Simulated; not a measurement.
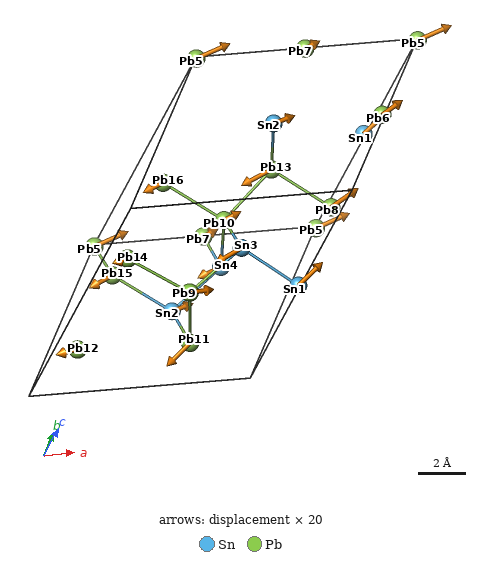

This is a relaxation of crystalline SnPb$_{3}$ (a generated structure, set up in P1) (coarse preliminary run). The starting structure is drawn; orange arrows show the displacements (the part carried along by the change of the cell is left out), 20 times their true length.

Style: ball-and-stick. Shown: the cell of the calculation, reduced to other axes, from a free direction. Lengths and directions refer to the drawn axes.

Case: elements placed on the diamond lattice at random, relaxed further on a centred mesh.

These are results of DFT PBE, scalar-relativistic, plane waves, PAW, not measurements. (plane-wave cutoff 420 eV; k-point mesh 3 × 3 × 3; occupations gaussian; smearing width 0.1 eV; no spin polarisation; cell and atoms relaxed; force threshold 0.04 eV/Å; at most 25 steps)

**Describe the change and its energy.**

After 2 accepted moves (3 points after the start) the energy has fallen by 9.5 meV per atom. The largest force component goes from 0.11 to 0.032 eV/Å. Pressure: 0.21 GPa at the start and 0.01 GPa at the end. The SCF was repeated once at an unchanged geometry on a basis and grid sized afresh for the cell, which shifted the energy by less than 0.05 meV per atom at most. The atom that moves furthest relative to the cell is Pb5 (0.082 Å along [3 1 1]). By element the largest moves are Pb 0.082 Å, Sn 0.076 Å. The volume changes by +0.9 %, with a 9.624 → 9.827 Å (+2.1 %), b 9.641 → 9.865 Å (+2.3 %), c 9.652 → 9.884 Å (+2.4 %), α 61.9° → 59.6°, β 62.7° → 60.0°, γ 63.2° → 60.1°. Near-neighbour distances that change, for instance: Pb9–Pb14 3.033 → 3.062 Å, Sn2–Sn4 2.908 → 2.930 Å, Pb10–Pb13 3.044 → 3.066 Å, Sn1–Pb14 2.974 → 2.995 Å. Among the angles between lasting bonds that change: Pb8–Pb13–Pb9 113.4° → 108.6°, Pb13–Pb8–Pb14 116.7° → 112.1°, Pb13–Pb9–Pb14 108.8° → 104.2°. The space group stays P1 (No. 1). The run took 96 s on 4 threads of Intel(R) Xeon(R) 6975P-C (Granite Rapids), on a shared host, peak memory 2.6 GiB.
